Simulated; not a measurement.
Y$_{2}$Al (6 atoms in the cell), run with an electronic-structure code.

```
crystal:
  lattice:
    - [2.65988174, -1.69336206, 0.02550842]
    - [2.65988174, 1.69336206, 0.02550842]
    - [-2.31041548, 0.0, 2.72329313]
  atoms:
    - { symbol: "Y", position: [0.1639668985, 0.1639668985, 0.3306862181] }
    - { symbol: "Y", position: [0.3090012389, 0.3090012389, 0.9594277279] }
    - { symbol: "Y", position: [0.6909987611, 0.6909987611, 0.0405722721] }
    - { symbol: "Y", position: [0.8360331015, 0.8360331015, 0.6693137819] }
    - { symbol: Al, position: [0.2853416395, 0.7146583605, 0.5] }
    - { symbol: Al, position: [0.7146583605, 0.2853416395, 0.5] }
basis:
  ecutwfc: 420
kpoints:
  mp_grid: { grid: [8, 8, 8] }
hamiltonian:
  xc: pbe
scf:
  occupations: { method: gaussian, width: 0.1 }
  max_iter: 100
output:
  forces: true
  eigenvalues: true
  stress: true
```

Run as:
```bash
dft run input.yaml --threads 4 --pin off --max-ram 8192MiB --backend cpu --events-out ev --progress --plain --runs-dir out
```

> What does the convergence history look like?

The run converged; it took 8 iterations. The residual falls at every step. The input holds a fault (a lattice far too small). The SCF closed all the same, which doesn't make the results meaningful for the real system.

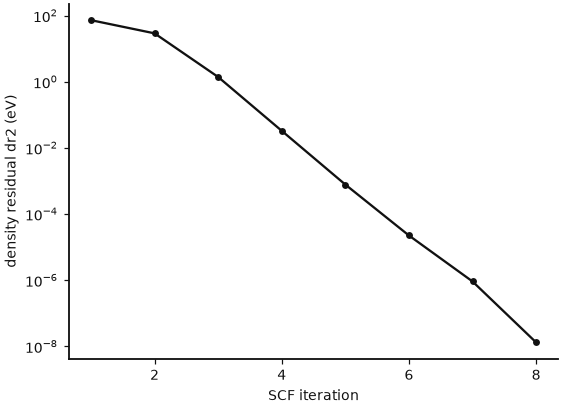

SCF iterations of a calculation: density residual dr2. The starting density is a sum of atomic densities corrected by a trained network.

Cost: the run behind this (6 atoms in its input) took 4.2 s of wall time on 4 threads of Arm Neoverse V2, with a peak memory of 0.39 GiB. The host was shared, so the time is rough. The program was a development build.
